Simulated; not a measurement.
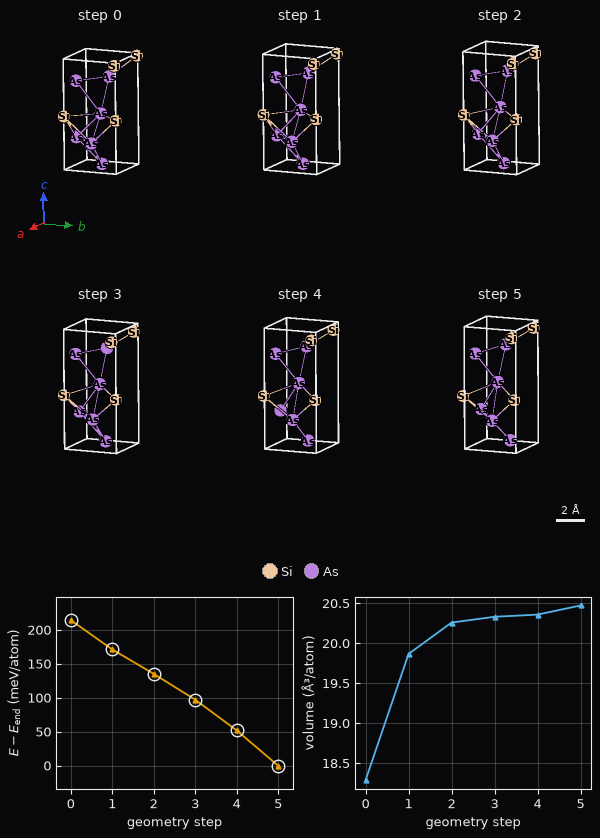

Frames of a relaxation of solid SiAs3 (built on the Cu3Au (L1_2)_221 type) (coarse preliminary run), marked on the history of the run. The picture is a ball-and-stick view of the cell of the calculation, seen slightly off an axis.

Theory: DFT r2SCAN, scalar-relativistic, plane waves, PAW.

Input file:
```yaml
crystal:
  lattice:
    - [0.0525580818, 4.2064738075, -0.0213625198]
    - [-0.0047557647, -0.0213625198, 4.1484352569]
    - [8.3855374047, 0.1051161636, -0.0095115294]
  atoms:
    - { symbol: Si, position: [-0.0146604895, 0.9939595572, 0.4799774867] }
    - { symbol: Si, position: [-0.0053925252, -0.0167605497, -0.0243809115] }
    - { symbol: As, position: [0.4954539306, 0.5059232218, 0.0273492107] }
    - { symbol: As, position: [0.5107040655, 0.4995080622, 0.4827197944] }
    - { symbol: As, position: [0.9362077797, 0.5011486498, 0.2522092898] }
    - { symbol: As, position: [1.0397631566, 0.4594237131, 0.7704401478] }
    - { symbol: As, position: [0.5316500176, 0.0333279926, 0.2529935369] }
    - { symbol: As, position: [0.5062740648, 0.0234693531, 0.7586914451] }
basis:
  ecutwfc: 500
kpoints:
  mp_grid: { grid: [6, 6, 4] }
hamiltonian:
  xc: r2scan
scf:
  occupations: { method: gaussian, width: 0.1 }
output:
  forces: true
  stress: true
  eigenvalues: true
relax:
  adjacent_minimum: "off"
  f_tol: 0.015
  max_steps: 120
  cell: { stress_tol: 0.15 }
```

Launched with:
```bash
dft run input.yaml --threads 1 --pin off --max-ram 2560MiB --backend cpu --events-out ev --progress --plain --runs-dir out
```

What happens along the run?

Answer. The run was cut off at its time limit before the relaxation converged, so the last structure is only a point on the way. As3 moves most relative to the cell: 0.67 Å in a general direction near +b. Largest moves by element: As 0.67 Å, Si 0.62 Å. The volume changes by +11.9 %, with a 4.207 → 4.287 Å (+1.9 %), b 4.148 → 4.130 Å (−0.4 %), c 8.386 → 9.254 Å (+10.4 %), α 90.1° → 89.4°, γ 90.6° → 89.0°. Near-neighbour distances that change, for instance: Si2–As3 3.046 → 3.994 Å, Si2–As7 3.004 → 3.950 Å, As3–As8 3.010 → 3.920 Å, Si1–As6 3.116 → 4.025 Å. Bond angles that change, for instance: As4–Si1–As5 118.0° → 147.5°, As4–Si1–As7 63.5° → 87.5°, As3–As7–As5 127.5° → 108.0°. The space group stays P1 (No. 1). The energy falls by 215 meV per atom in 5 geometry steps. Largest force component: 0.68 eV/Å at the start, 0.67 eV/Å at the end. The pressure goes from 3.81 to 0.54 GPa. The run took 14 min on 1 thread of Intel(R) Xeon(R) Platinum 8259CL CPU @ 2.50GHz (Skylake/Cascade Lake), with other jobs on the host, peak memory 1 GiB. From step 0 to 1: Si2 moves most (0.20 Å), volume +8.6 %, energy −43.3 meV per atom. From step 1 to 2: Si2 moves most (0.20 Å), volume +2.0 %, energy −35.9 meV per atom. From step 2 to 3: Si1 moves most (0.21 Å), volume +0.4 %, energy −38.1 meV per atom. From step 3 to 4: As3 moves most (0.20 Å), volume +0.1 %, energy −45.2 meV per atom. From step 4 to 5: As3 moves most (0.20 Å), volume +0.6 %, energy −52.0 meV per atom.

```csv
step,"E − E(0), meV/atom","largest force component, eV/Å","pressure, GPa","volume, Å³/atom"
0,0.00,0.6786,3.81,18.288
1,-43.30,0.5189,-1.77,19.867
2,-79.20,0.4641,-1.56,20.259
3,-117.26,0.7749,0.12,20.332
4,-162.46,0.8418,0.87,20.359
5,-214.51,0.6735,0.54,20.473
```
